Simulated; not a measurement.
```yaml
atoms:
  - { symbol: Si, position_ang: [-0.5294, -0.4006, 0.1636] }
  - { symbol: F, position_ang: [0.1477, -2.4193, 0.3822] }
  - { symbol: H, position_ang: [-1.3203, -1.0169, -0.9220] }
  - { symbol: H, position_ang: [-0.8651, -0.5917, 1.5899] }
  - { symbol: C, position_ang: [-0.7880, 1.4532, -0.1044] }
  - { symbol: H, position_ang: [1.1365, -1.6561, 0.0733] }
  - { symbol: N, position_ang: [1.3073, -0.5391, -0.1444] }
  - { symbol: H, position_ang: [-1.8449, 1.6972, 0.0466] }
  - { symbol: H, position_ang: [-0.2141, 2.0639, 0.5999] }
  - { symbol: H, position_ang: [-0.5276, 1.7706, -1.1192] }
  - { symbol: H, position_ang: [1.6049, -0.3130, -1.0854] }
  - { symbol: H, position_ang: [1.8930, -0.0483, 0.5197] }
```

A transition-state structure; geometry: PBE0-D4/def2-TZVP.

Level of theory: RKS PBE0-D4/def2-TZVPP.

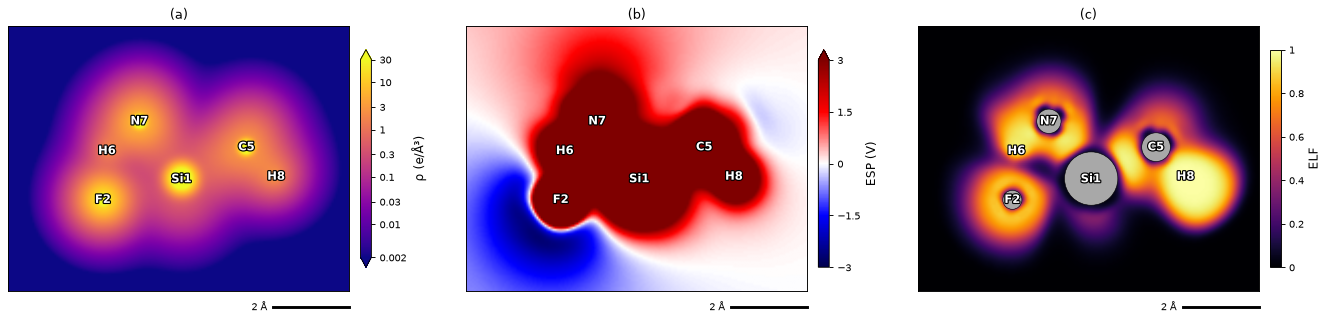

CH8NSi···F. (a) electron density; (b) molecular electrostatic potential; (c) ELF on the plane of atoms Si1, C5 and H8. Grey discs cover the atomic cores in the ELF map.

Read the bonding off the picture.

- Atoms in the plane: Si, F, C, H and N.
- F2···H6 (1.29 Å): the density falls to about 0.87 e/Å³ on the way; the ELF climbs to about 0.85 towards the hydrogen, as it does in any bond to H.
- Si–N (1.87 Å): ρ at the midpoint is about 0.86 e/Å³; the ELF peaks at about 0.95 between the atoms; a shared but strongly polarised pair.
- C–Si (1.89 Å): ρ at the midpoint is about 0.96 e/Å³; the ELF peaks at about 0.95 between the atoms (a shared electron pair).
- C–H (1.10 Å): the density is about 1.9 e/Å³ at the midpoint; the ELF climbs to about 1 towards the hydrogen: a covalent bond by its length.
- Outside the dense part of the complex the potential is most negative (−2.7 V) near F2.

The PBE0-D4/def2-TZVPP run behind this (12 atoms in its input) took 6.5 s (wall time) on 4 threads of AMD EPYC. Command: `dft run in.yaml --threads 4 --pin off --events-out ev --progress --plain --max-ram 9574MiB`. The host was shared with other jobs. The program was a development build.
